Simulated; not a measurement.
```yaml
atoms:
  - { symbol: F, position_ang: [-2.5480, 0.4956, 0.1726] }
  - { symbol: C, position_ang: [-1.5023, 1.1998, 0.6626] }
  - { symbol: C, position_ang: [-0.2849, 0.6376, 0.6962] }
  - { symbol: O, position_ang: [-0.0633, -0.6552, 0.2603] }
  - { symbol: Si, position_ang: [1.6774, -1.1182, -0.8457] }
  - { symbol: H, position_ang: [-1.7431, 2.2126, 1.0136] }
  - { symbol: H, position_ang: [0.6235, 1.1357, 1.0591] }
  - { symbol: H, position_ang: [0.8396, -0.8584, -2.1266] }
  - { symbol: H, position_ang: [1.1883, -2.5833, -0.7584] }
  - { symbol: H, position_ang: [-0.8913, -1.0243, -0.1168] }
```

The calculation used RKS PBE-D4/def2-SVP.

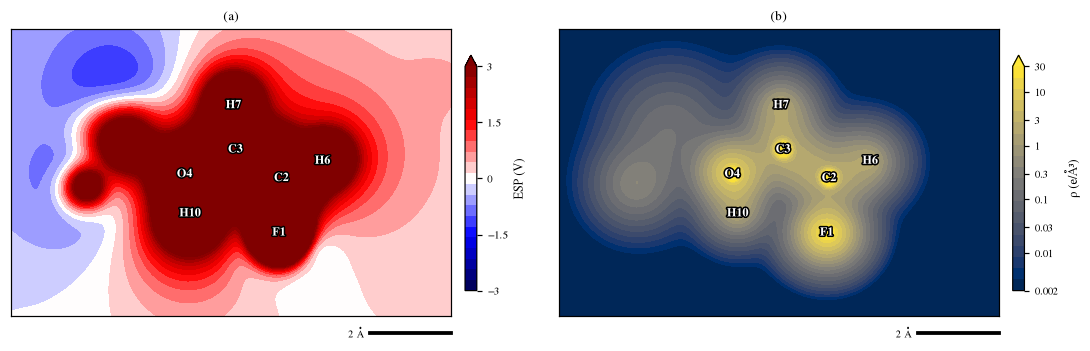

C2H5FOSi. (a) electrostatic potential; (b) total electron density on the plane of atoms C2, C3 and H7.

> Read the bonding off the picture.

- Atoms in the plane: F, C, O and H.
- C–C (1.34 Å): ρ is about 2.3 e/Å³ halfway.
- C–F (1.35 Å): the density is about 2.2 e/Å³ at the midpoint, with its minimum of 1.7 e/Å³ about 0.5 Å from C.
- C–O (1.38 Å): ρ is about 2.2 e/Å³ halfway, with its minimum of 1.8 e/Å³ about 0.5 Å from C.
- O–H (0.98 Å): ρ at the midpoint is about 3.7 e/Å³.
- C–H (1.10 Å): ρ is about 2 e/Å³ halfway.
- Outside the dense part of the molecule the potential is most negative (−1.2 V) near Si5, which lies off the plane.

The PBE-D4/def2-SVP relaxation behind this (10 atoms in its input) took 40 s on 2 threads of Arm Neoverse V2, with a peak memory of 0.14 GiB. Launch command: `dft run input.yaml --threads 2 --pin off --max-ram 3072MiB --backend cpu --events-out ev --progress --plain --runs-dir out`. The host was shared, and the program was a development build.
